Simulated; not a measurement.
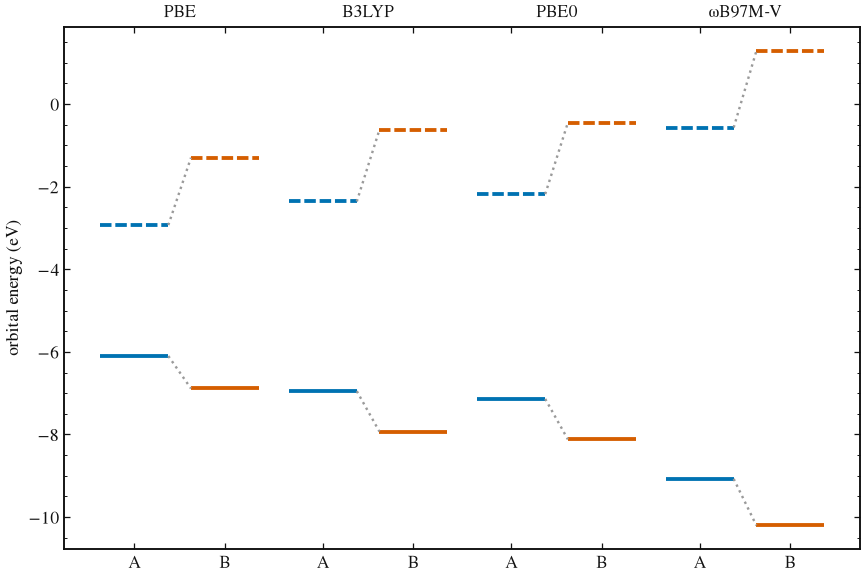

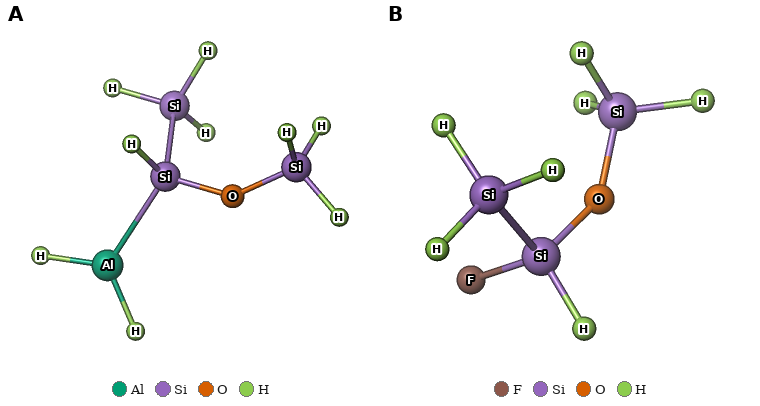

One change: A, AlSi₃H₉O (SMILES [AlH2][Si@H]([SiH3])O[SiH3]), becomes B, Si₃H₇OF (SMILES F[Si@H]([SiH3])O[SiH3]). AlH₂ on Si is replaced by F. HOMO (solid) and LUMO (dashed) computed in def2-TZVPP at PBE0-D4/def2-TZVP geometries, both minima by their frequencies, gas phase. Empty levels above zero depend strongly on the basis.

What does the change do to HOMO and LUMO?

Answer. PBE: the HOMO falls by 0.79 eV, the LUMO rises by 1.63 eV, and the separation goes from 3.17 to 5.59 eV. B3LYP: the HOMO falls by 0.98 eV, the LUMO rises by 1.73 eV, and the separation goes from 4.59 to 7.30 eV. PBE0: the HOMO falls by 0.98 eV, the LUMO rises by 1.73 eV, and the separation goes from 4.96 to 7.67 eV. ωB97M-V: the HOMO falls by 1.13 eV, the LUMO rises by 1.85 eV, and the separation goes from 8.51 to 11.48 eV.

Do the functionals agree on the effect?

Answer. They agree on the direction for both levels; the HOMO shift lies between −1.13 and −0.79 eV and the LUMO shift between 1.63 and 1.85 eV, while the separations themselves differ by up to 5.9 eV between functionals.

Caveats: one conformer of each flexible molecule.
